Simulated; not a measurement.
CH$_{2}$MgNSi (doublet)

```xyz
6

C    -2.4265   -1.0153   -0.0780
Mg    1.7375   -0.4210    1.0149
N    -1.4723   -0.4804   -0.5097
Si    0.0808    0.2483   -0.9700
H    -0.2190    1.6964   -1.1550
H     0.3730   -0.3031   -2.3234
```

Geometry: B3LYP-D3(BJ)/6-311G**.

All numbers below come from an electronic-structure code, isolated molecule in a Gaussian basis; Kohn-Sham density functional theory, functional PBE0.

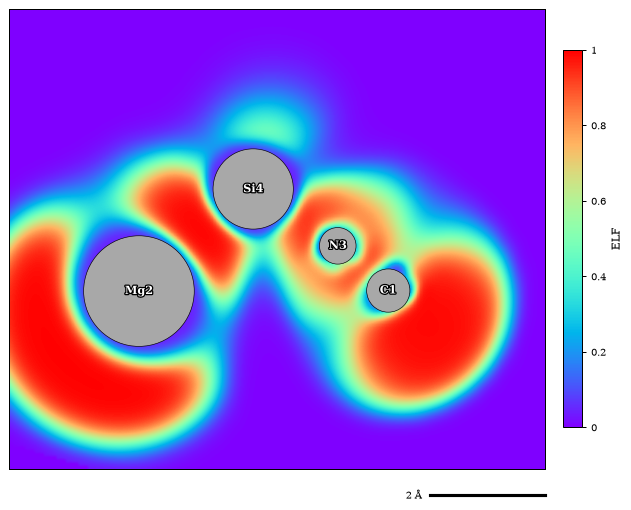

Figure 1. Electron localisation function on the plane of atoms Mg2, Si4 and N3. Grey discs cover the atomic cores.

> What does the map show?

- The plane passes through C, Mg, N and Si nuclei.
- C–N (1.18 Å): the ELF peaks at about 0.85 between the atoms (a short, multiple covalent bond).
- Si–N (1.78 Å): the ELF peaks at about 0.90 between the atoms (a polar covalent bond).
- Mg–Si (2.67 Å): the ELF peaks at about 1 in the valence shell of Si, 1.2 Å from its nucleus, and is about 1 at the midpoint.
- The ELF also peaks beside C1, away from the bonds: non-bonding electrons, paired or unpaired.

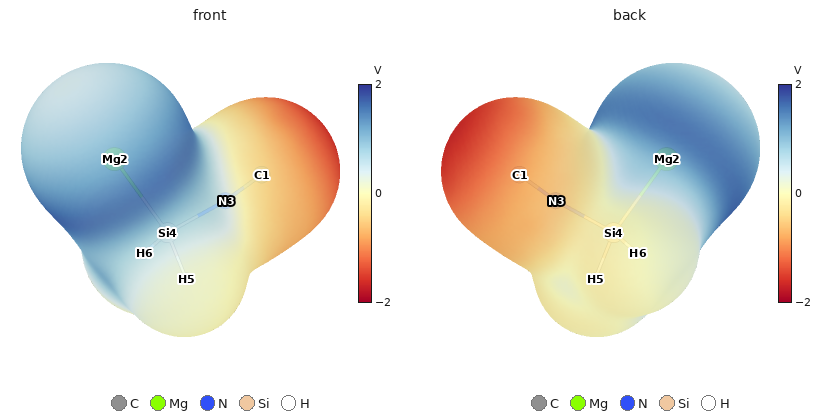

Figure 2. The electrostatic potential painted on the density surface at 0.001 e/bohr³, seen from the front and from behind; red is negative and blue positive.

> Describe the electrostatic potential map.

The most negative region (about −1.6 V, or −37 kcal/mol for a unit charge) lies over C1, the most positive (about +1.7 V, or +39 kcal/mol for a unit charge) over Mg2.

Cost: the run behind this (6 atoms in its input) took 9 s of wall time on 2 threads of Intel Xeon at 2.7 GHz. Command: `dft run input.yaml --threads 2 --pin off --max-ram 4350MiB --events-out events.jsonl --progress --plain --runs-dir runs`. The host was shared with other jobs. The program was a development build.
